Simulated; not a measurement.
**FPSbSi (SMILES [F][Sb]1[Si-]=[P]1) (charge −1): density, localisation and related maps**

The calculation's input:

```
crystal:
  periodic: [false, false, false]
  atoms:
    - {symbol: F, position_ang: [-1.196997, -0.038783, 2.042791]}
    - {symbol: P, position_ang: [-1.031803, -0.398324, -1.491871]}
    - {symbol: Sb, position_ang: [0.267669, -0.103280, 0.611500]}
    - {symbol: Si, position_ang: [-0.606800, 1.672367, -1.094760]}
basis:
  gaussian:
    orbitals: def2-TZVPD
total_charge: -1
hamiltonian:
  xc: {name: PBE0}
output: {forces: true, orbitals: {seedname: orbitals}}
```

Command:

```sh
dft run input.yaml --threads 1 --pin off --max-ram 2610MiB --events-out events.jsonl --progress --plain --runs-dir runs
```

Geometry: PBE0-D3(BJ)/def2-SVPD; core potentials replace the inner electrons of Sb.

The calculation used isolated molecule in a Gaussian basis; Kohn-Sham density functional theory, functional PBE0.

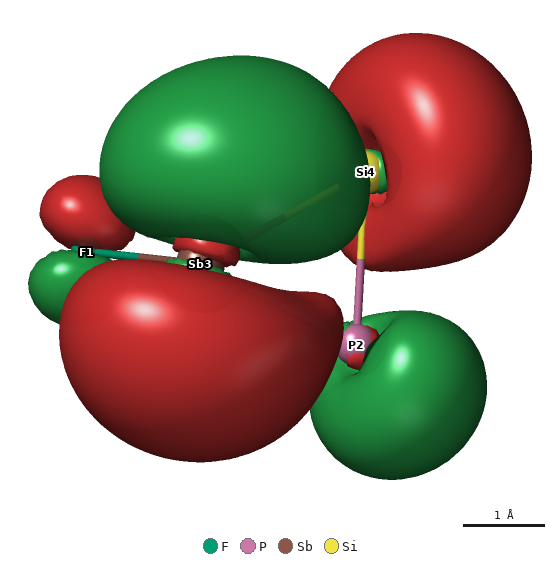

Figure 1. The HOMO at ±0.06 Å⁻³ᐟ² (green and red are the two phases), seen across its widest extent.

> What is the character of this orbital?

By Hirshfeld shares it lies mainly on Sb3 (about 50 %), Si4 (about 30 %) and P2 (about 15 %). Its energy is −1.31 eV.

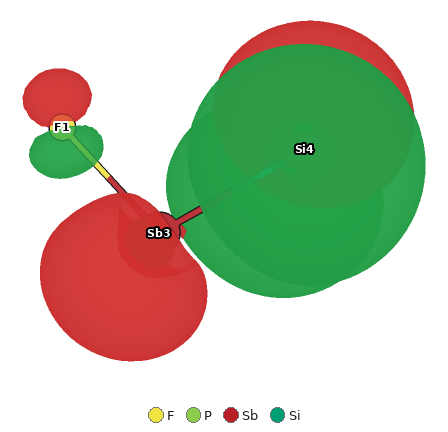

Figure 2. The HOMO−1 at ±0.06 Å⁻³ᐟ² (green and red are the two phases), seen from one side.

> What is the character of this orbital?

Its weight (Hirshfeld) is mainly on P2 (about 45 %), Si4 (about 40 %) and Sb3 (about 15 %). Its energy is −2.03 eV.

Run time: the run behind this (4 atoms in its input) took 26 s of wall time on one thread of AMD EPYC (Zen 3). The host was shared, and the program was a development build.
